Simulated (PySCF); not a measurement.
# C3H5NOSSi: NMR shielding calculation

C3H5NOSSi, SMILES [SiH3]Sc1ccno1, computed with GIAO PBE0/pcSseg-1 NMR shielding, non-relativistic, gas phase (PySCF 2.14.0).

The geometry comes from this level: GFN2-xTB. Figures and captions count atoms from 1; the log counts them from 0 in places.

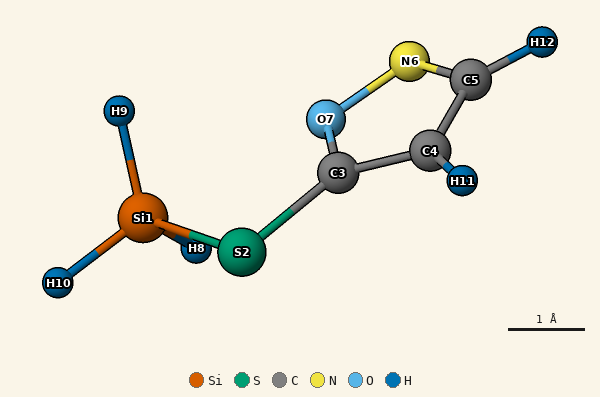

The input geometry (ball-and-stick view, seen at an oblique angle; atoms are numbered from 1 in the order of the input).

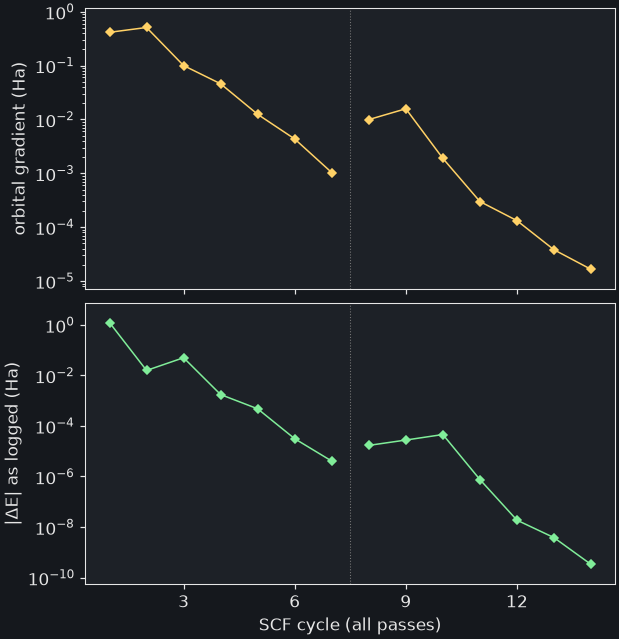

Convergence of the self-consistent field: orbital gradient and size of the energy change against the SCF cycle. The dotted line marks the change from a coarse to the final integration grid. The first 7 cycles use a coarse grid, the final grid takes over at cycle 8, and the field converges after 14 cycles in all.

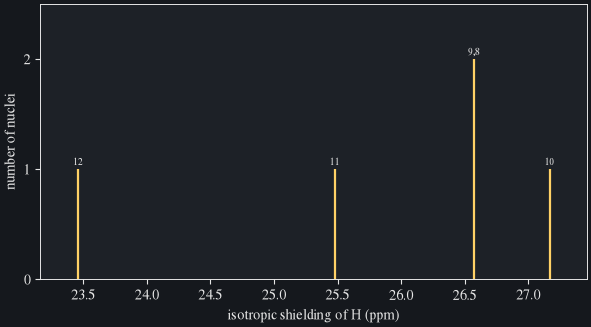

Isotropic shieldings of the hydrogen nuclei in this fixed geometry, labelled by atom number; shielding grows to the right, so chemical shift grows to the left. The least shielded is H12 (23.5 ppm), the most shielded H10 (27.2 ppm).

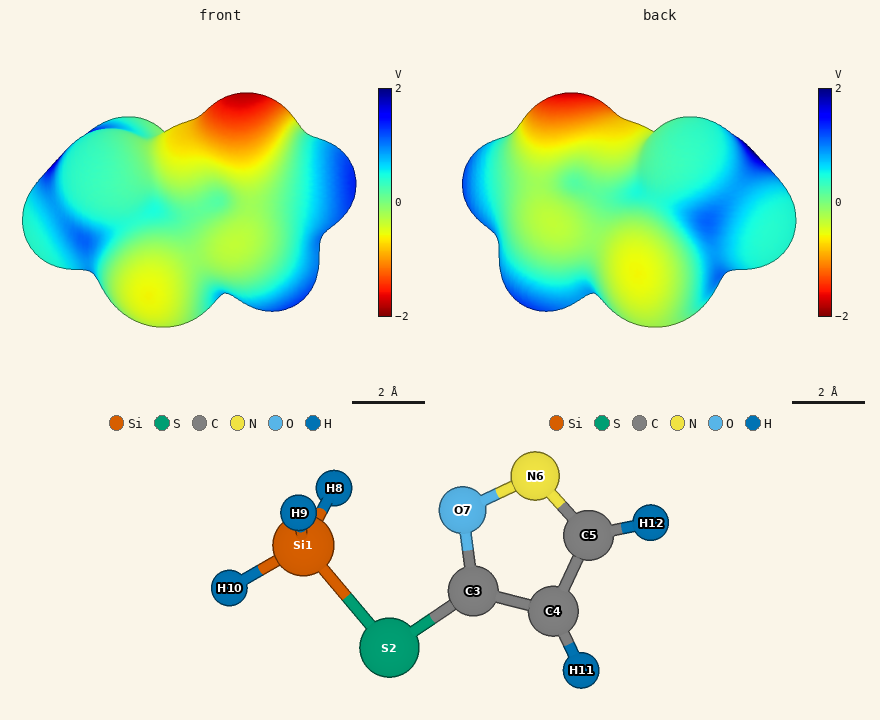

The electrostatic potential painted on the density surface at 0.002 e/bohr³, seen at a tilt and from behind; red is negative and blue positive. The bare structure is drawn below in the same view. A positive charge is drawn to the negative regions and a negative charge to the positive ones. Its dipole moment is 1.17 D.

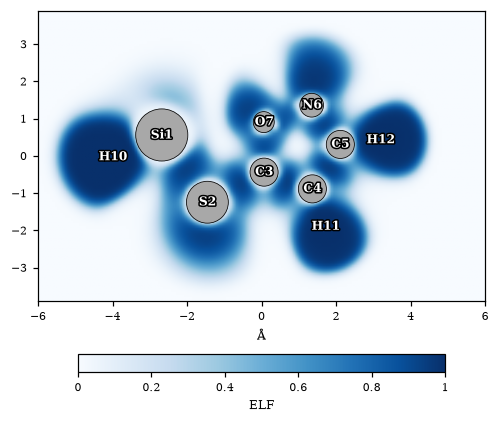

Electron localisation function on the plane of atoms C3, O7 and N6. Grey discs, where drawn, cover atomic cores. Atoms in the plane: Si, S, C, N, O and H. C–N (1.30 Å): the ELF peaks at about 0.90 between the atoms (a double or triple bond). C–C (1.37 Å): the ELF peaks at about 0.95 between the atoms (localised, shared-pair bonding). C–S (1.72 Å): the ELF peaks at about 0.95 between the atoms, as expected for localised, shared-pair bonding.

The input that produced these results follows, with the program's output.

### Input
```
{"job": {"kind": "nmr", "xc": "PBE0", "basis": "pcSseg-1"}, "charge": 0, "multiplicity": 1}
Si     2.387591    -0.588642    -0.121166
S      1.065123     0.643970    -1.341178
C     -0.354086     0.381224    -0.401173
C     -1.646293     0.825799    -0.515990
C     -2.288053     0.228292     0.587505
N     -1.462841    -0.498216     1.288056
O     -0.247049    -0.410265     0.678507
H      1.863917    -1.943553    -0.173054
H      2.414163     0.009243     1.203459
H      3.635286    -0.425442    -0.851464
H     -2.052568     1.469227    -1.265188
H     -3.313991     0.307677     0.885659
```

The first line tells a small driver script what to run in PySCF; the rest is the geometry in Å.

Run as:
```bash
OMP_NUM_THREADS=1 python <driver script> task.json out
```

### The program's output
```
coarse grid: 11760 points
cycle   1  E = -934.2556509031  dE =  1.236e+00  |g| = 4.133e-01  |ddm| = 3.489e+00
cycle   2  E = -934.2399074980  dE =  1.574e-02  |g| = 5.077e-01  |ddm| = 6.975e-01
cycle   3  E = -934.2900801210  dE = -5.017e-02  |g| = 9.985e-02  |ddm| = 3.960e-01
cycle   4  E = -934.2918274197  dE = -1.747e-03  |g| = 4.581e-02  |ddm| = 1.153e-01
cycle   5  E = -934.2923045907  dE = -4.772e-04  |g| = 1.242e-02  |ddm| = 5.014e-02
cycle   6  E = -934.2923358078  dE = -3.122e-05  |g| = 4.331e-03  |ddm| = 1.343e-02
cycle   7  E = -934.2923398735  dE = -4.066e-06  |g| = 1.030e-03  |ddm| = 4.689e-03
final grid: 106360 points
cycle   8  E = -934.3436146679  dE = -1.699e-05  |g| = 9.920e-03  |ddm| = 2.719e-02
cycle   9  E = -934.3435869898  dE =  2.768e-05  |g| = 1.576e-02  |ddm| = 1.743e-02
cycle  10  E = -934.3436327484  dE = -4.576e-05  |g| = 1.889e-03  |ddm| = 1.057e-02
cycle  11  E = -934.3436335048  dE = -7.564e-07  |g| = 2.992e-04  |ddm| = 1.951e-03
cycle  12  E = -934.3436335235  dE = -1.866e-08  |g| = 1.323e-04  |ddm| = 4.067e-04
cycle  13  E = -934.3436335273  dE = -3.801e-09  |g| = 3.811e-05  |ddm| = 1.298e-04
cycle  14  E = -934.3436335276  dE = -3.306e-10  |g| = 1.649e-05  |ddm| = 5.308e-05
converged SCF energy = -934.3436335276

GIAO shielding tensors (ppm)
atom      isotropic    diamagn.    paramagn.     s11        s22        s33       span
  0 Si     407.479     878.478    -470.999    371.982    413.228    437.227     65.245
  1 S      618.838    1057.464    -438.626    370.006    607.445    879.064    509.058
  2 C       13.358     262.356    -248.998    -67.167      8.922     98.319    165.485
  3 C       80.228     256.130    -175.902      2.191     88.953    149.539    147.348
  4 C       31.145     253.053    -221.908    -75.579     41.631    127.383    202.962
  5 N     -158.547     317.286    -475.833   -379.057   -139.214     42.631    421.688
  6 O      -67.184     402.216    -469.400   -181.564   -126.986    106.999    288.563
  7 H       26.576      28.768      -2.192     22.936     24.703     32.088      9.152
  8 H       26.576      28.769      -2.193     22.937     24.702     32.088      9.151
  9 H       27.168      27.861      -0.693     23.525     25.077     32.901      9.376
 10 H       25.477      32.400      -6.923     22.656     24.850     28.926      6.270
 11 H       23.459      29.481      -6.022     22.204     22.966     25.207      3.003
```

### Results in brief

| quantity | value |
| --- | --- |
| outcome | converged |
| total energy | −934.343634 hartree |
| HOMO | −6.78 eV |
| LUMO | −0.53 eV |
| dipole moment | 1.17 D |
| isotropic shielding, Si | 407.5 ppm |
| isotropic shielding, S | 618.8 ppm |
| isotropic shielding, C | 13.4 to 80.2 ppm |
| isotropic shielding, N | −158.5 ppm |
| isotropic shielding, O | −67.2 ppm |
| hardware | 1 CPU thread, shared host |
| wall time | 21 s |
| peak memory | 0.72 GiB |

Hardware used: one thread of Intel Xeon 6975P-C. The machine was shared with other jobs.
